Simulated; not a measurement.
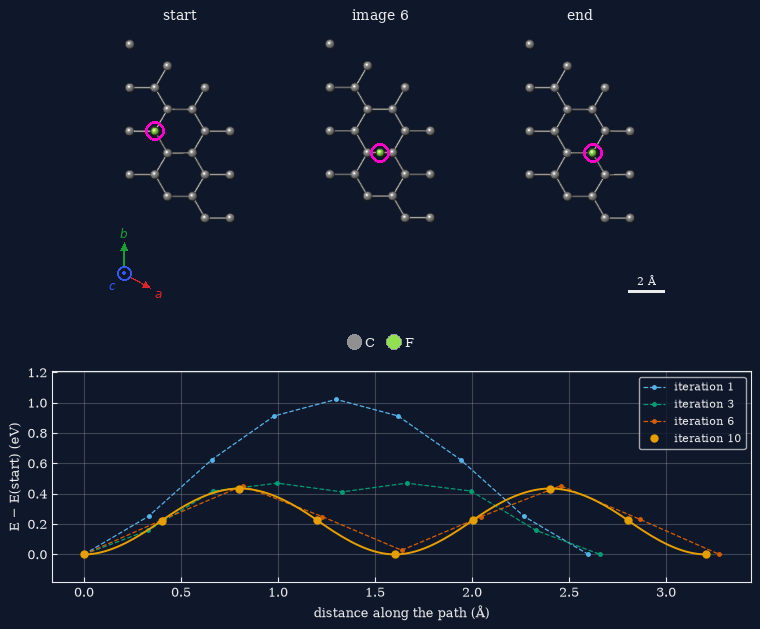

A search for the minimum-energy path of F on graphene monolayer (19 atoms in the cell) by the nudged elastic band. Images are numbered from 0 (start) to 8 (end). The plot follows the band through its iterations. Style: ball-and-stick. Shown: the simulation cell, with the vacuum cut short (origin moved), along the c axis. The moving atom is ringed, with any periodic copies. Bonds to atoms that aren't drawn are left out.

Theory: DFT LDA, scalar-relativistic, plane waves, PAW. Settings: plane-wave cutoff 420 eV; k-point mesh 2 × 2 × 1; Fermi-Dirac smearing 0.05 eV; spin collinear; 7 movable images; climbing image; force threshold 0.03 eV/Å; iteration limit 46; starting path by image-dependent pair potential.

Q: Did the band converge, and can the barrier be trusted?

A: The run is converged, with reservations. The band converged in 10 iterations. The climbing image converged on the top of the path. A check of its curvatures found one unstable direction (−2.7 eV/Å²), as a transition state must have. The first iteration put the highest image at 1.02 eV. The two ends have the same energy, and the highest point, image 6, lies 0.43 eV above the start. The profile has 2 maxima (images 2, 6) with a dip at image 4 (0.00 eV), so the process runs in steps.

Limits of the set-up: the k-point mesh may be coarse for a cell with partly filled bands; the periodic images lie only 7.4 Å apart, so the values are limited by the cell's size.

The run took 6.1 min on 2 threads of Intel(R) Xeon(R) Platinum 8488C (Sapphire Rapids) (shared host), peak memory 1.7 GiB.
